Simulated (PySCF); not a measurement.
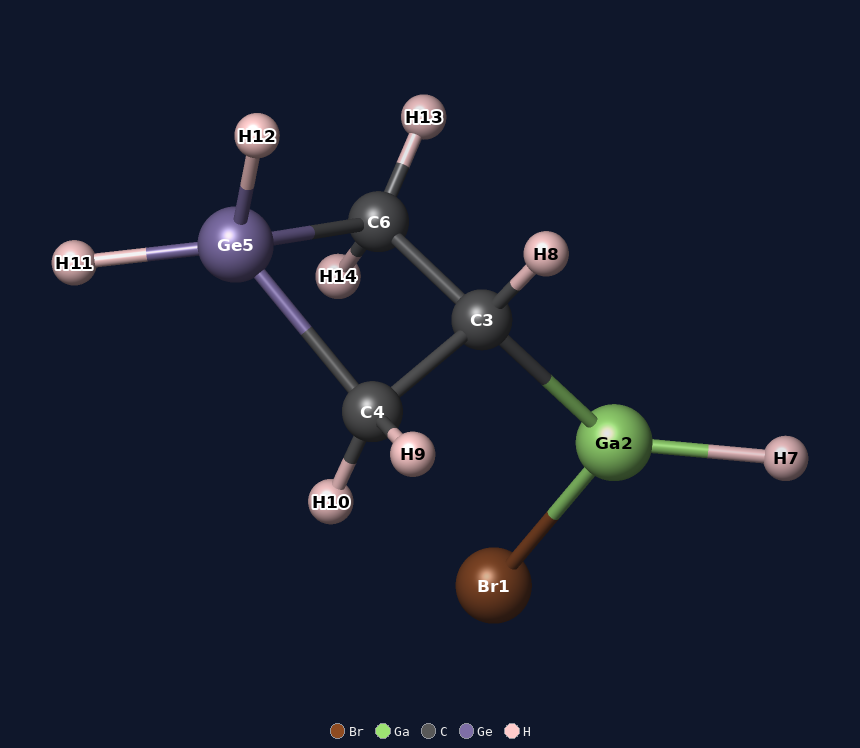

The computed structure is the end point of a GFN2-xTB optimisation. No frequency run is at hand to confirm it as a minimum. Electric field gradients from the ground-state density, B3LYP/pcJ-1 (pcSseg-1 on Br) (pcSseg-1 on Ga) (pcSseg-1 on Ge) (PySCF 2.14.0), non-relativistic apart from any core potentials.

Give the largest field-gradient component, the quadrupole coupling constant and the asymmetry for 79Br at Br1 (Q = 313 mb), 69Ga at Ga2 (Q = 171 mb), 73Ge at Ge5 (Q = −196 mb), 2H at H7 (Q = 2.86 mb), 2H at H8 (Q = 2.86 mb).

```
atom  V_zz (a.u.)  e²qQ/h (MHz)     η
 Br1        3.360         247.1  0.47
 Ga2        3.184         127.9  0.66
 Ge5        0.805         −37.1  0.12
  H7        0.098         0.066  0.07
  H8        0.289         0.194  0.01
```

The geometry is semi-empirical. Around Br, Ga, Ge such bond lengths and angles can be off by a tenth of an ångström or more and by several degrees, and values that hang on the shape move with them.

The PySCF run behind this (14 atoms in its input) took 2.8 min of wall time on one thread of Arm Neoverse V2, with a peak memory of 1.3 GiB. The host was shared, so the time is rough.
